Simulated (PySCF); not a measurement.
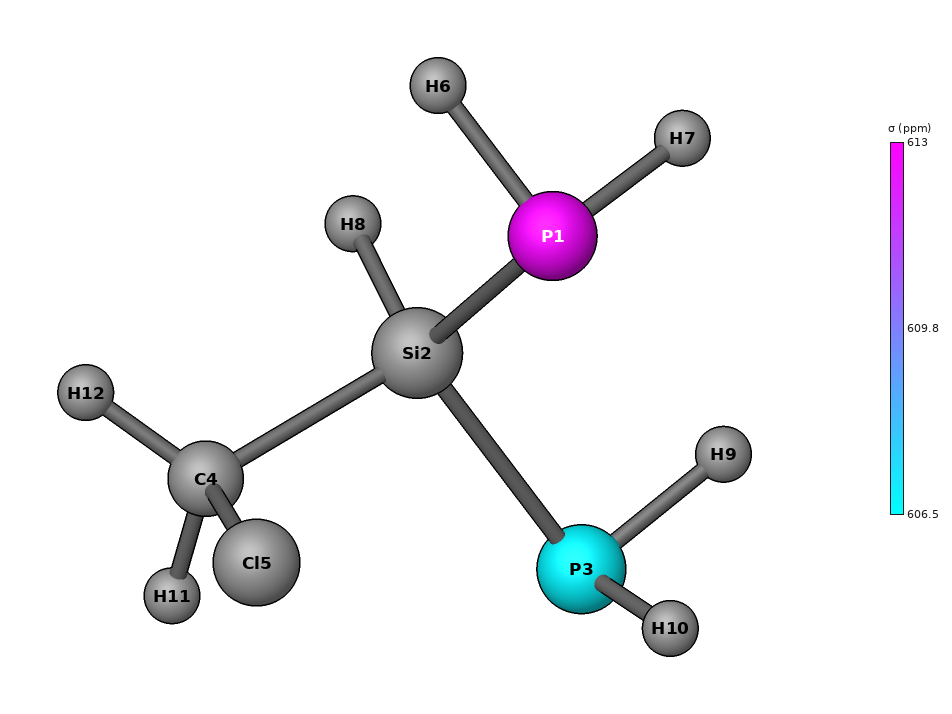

Atoms are coloured by their isotropic NMR shieldings (P only, the others grey). Geometry: an image of a reaction path computed with GFN2-xTB, not a minimum. Level of theory: GIAO PBE0/pcSseg-1 NMR shielding, non-relativistic, gas phase (PySCF 2.14.0).

Give the isotropic NMR shieldings of the P atoms atom by atom.

```tsv
atom	σ (ppm)
P1	612.7
P3	606.8
```

Run time: the PBE0/pcSseg-1 NMR shielding run behind this (12 atoms in its input) took 13 s (wall time) on one thread of Arm Neoverse V1, with a peak memory of 0.79 GiB. The host was shared, so the time is rough.
